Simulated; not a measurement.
## Electronic structure of ClH7N2Si2 in real space

Input file:

```
crystal:
  periodic: [false, false, false]
  atoms:
    - {symbol: Cl, position_ang: [-0.068064, 3.310692, -1.348080]}
    - {symbol: N, position_ang: [-2.290377, 1.355691, 0.041540]}
    - {symbol: "N", position_ang: [0.410583, 0.586376, -0.156666]}
    - {symbol: Si, position_ang: [-0.888060, 1.406987, -0.960217]}
    - {symbol: Si, position_ang: [2.100330, 1.066877, -0.000995]}
    - {symbol: H, position_ang: [-2.234953, 1.698717, 1.004405]}
    - {symbol: H, position_ang: [-3.205056, 1.559854, -0.369242]}
    - {symbol: H, position_ang: [-1.318710, 0.874743, -2.291644]}
    - {symbol: H, position_ang: [0.165429, -0.313300, 0.268770]}
    - {symbol: H, position_ang: [2.296027, 2.255915, 0.899269]}
    - {symbol: H, position_ang: [2.731686, 1.369606, -1.330735]}
    - {symbol: H, position_ang: [2.799449, -0.114836, 0.616869]}
basis:
  gaussian:
    orbitals: def2-SVPD
hamiltonian:
  xc: pbe0
output: {forces: true, orbitals: {seedname: orbitals}}
```

Command:

```sh
dft run input.yaml --threads 2 --pin off --max-ram 5220MiB --events-out events.jsonl --progress --plain --runs-dir runs
```

Geometry: PBE-D3(BJ)/def2-SVP.

Computed with isolated molecule in a Gaussian basis; Kohn-Sham density functional theory, functional PBE0.

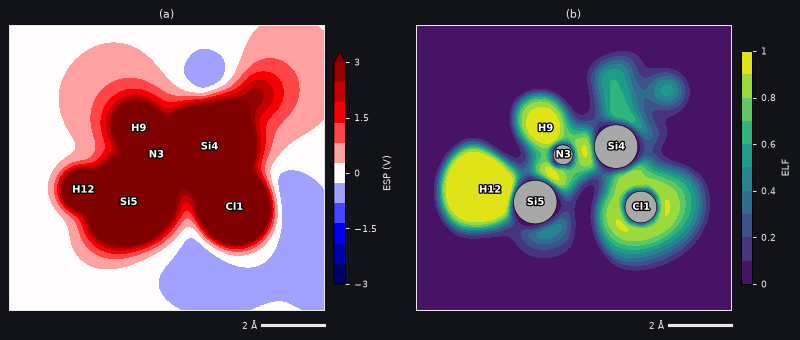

Figure 1. (a) molecular electrostatic potential; (b) electron localisation function on the plane of atoms N3, Si5 and H12. Grey discs cover the atomic cores in the ELF map.

Question: Describe what can be read from this map.

Answer: The plane passes through Cl, N, Si and H nuclei. Si–N (1.73 Å): the ELF peaks at about 0.90 between the atoms, as expected for a polar covalent bond. Si–Cl (2.11 Å): the ELF peaks at about 0.90 between the atoms: a shared but strongly polarised pair. N–H (1.02 Å): the ELF climbs to about 1 towards the hydrogen, as it does in any bond to H (a covalent bond by its length). Si–H (1.51 Å): the ELF climbs to about 1 towards the hydrogen. The ELF also peaks beside Cl1, away from the bonds: lone-pair regions. In this plane, outside the dense part of the molecule, the potential is most negative (−0.7 V) near N2, which lies off the plane.

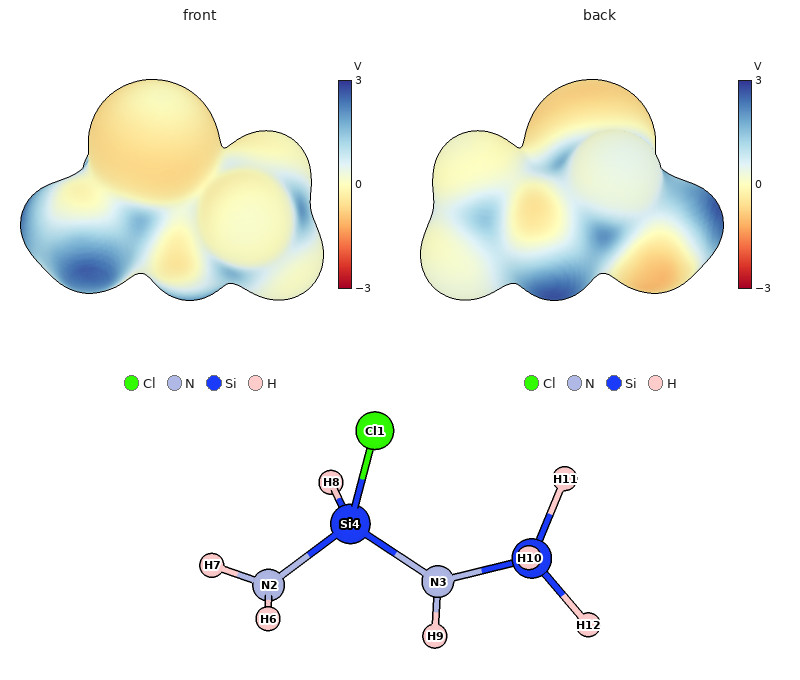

Figure 2. The electrostatic potential painted on the density surface at 0.004 e/bohr³, seen from the front and from behind; red is negative and blue positive. The bare structure is drawn below in the same view.

Question: Which sites attract a positive test charge, and which a negative one?

Answer: A positive charge is drawn to the negative regions and a negative charge to the positive ones. The most negative region (about −1.0 V, or −23 kcal/mol for a unit charge) lies over N2, the most positive (about +2.6 V, or +60 kcal/mol for a unit charge) over H6, H7 and H9.

Question: How polar is the molecule by this calculation?

Answer: Its dipole moment is 2.54 D.

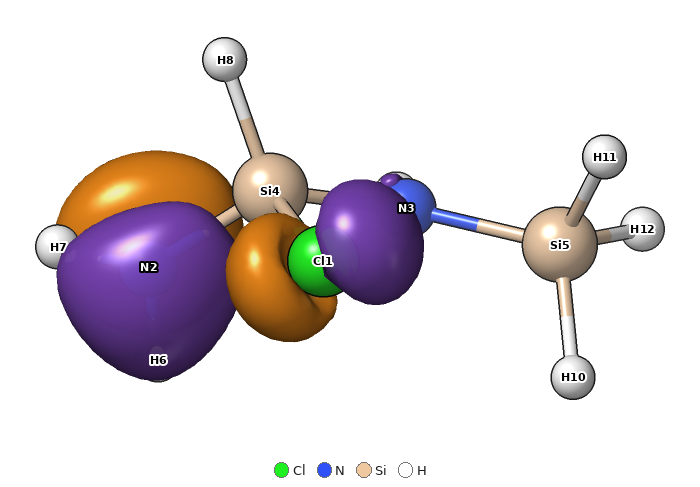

Figure 3. The HOMO−1 at ±0.15 Å⁻³ᐟ² (orange and purple are the two phases), seen from one side.

Question: What is the character of this orbital?

Answer: Its weight (Hirshfeld) is mainly on N2 (about 60 %) and Cl1 (about 15 %). Its energy is −8.13 eV.

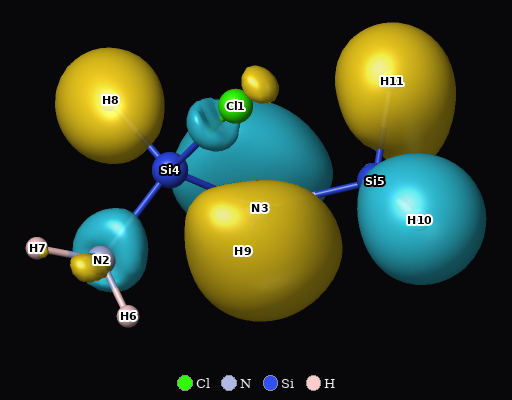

Figure 4. The HOMO at ±0.08 Å⁻³ᐟ² (yellow and cyan are the two phases), seen at a tilt.

Question: Where does this orbital lie, and at what energy?

Answer: It lies mainly on N3 (about 50 %), Si5 (about 15 %), H10 (about 10 %) and H11 (about 5 %). Its energy is −7.75 eV.

The run behind this (12 atoms in its input) needed 5.1 s on 2 threads of Intel Xeon Platinum 8488C (Sapphire Rapids). The host was shared, and the program was a development build.
